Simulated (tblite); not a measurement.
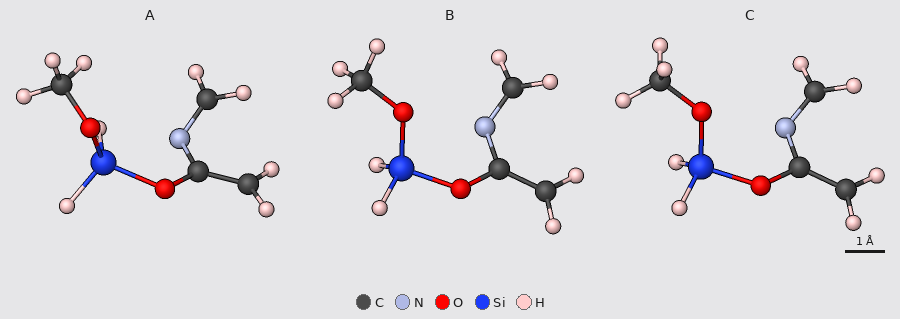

3 geometries from one relaxation of C$_{4}$H$_{9}$NO$_{2}$Si, in shuffled order. A ball-and-stick model, seen at a tilt.

The calculation used GFN2-xTB geometry optimisation, gas phase in tblite 0.8.0. 

**Put them in the order of the run, from the start to the converged end.**

A, C, B. They are steps 0, 87, 201, at +24.6 kcal/mol, +0.56 kcal/mol relative to the last. The energy falls by 24.6 kcal/mol in 201 geometry steps. The atom that moves furthest after the best rigid fit is an H atom (1.18 Å). By element the largest moves are H 1.18 Å, O 1.07 Å, C 0.47 Å, N 0.38 Å, Si 0.27 Å. Among the contacts that change: O–Si 1.735 → 1.627 Å, O–Si 1.718 → 1.622 Å, C–O 1.383 → 1.342 Å, H–Si 1.499 → 1.460 Å. Bond angles that change, for instance: Si–O–C 106.0° → 127.8°, C–O–Si 116.1° → 127.1°, O–Si–H 106.7° → 99.4°. Among other motions, groups turn about O–Si by about 50°, O–Si by about 35°. Cost: 5.8 s on 1 thread of Intel(R) Xeon(R) Processor @ 2.50GHz, on a shared host.
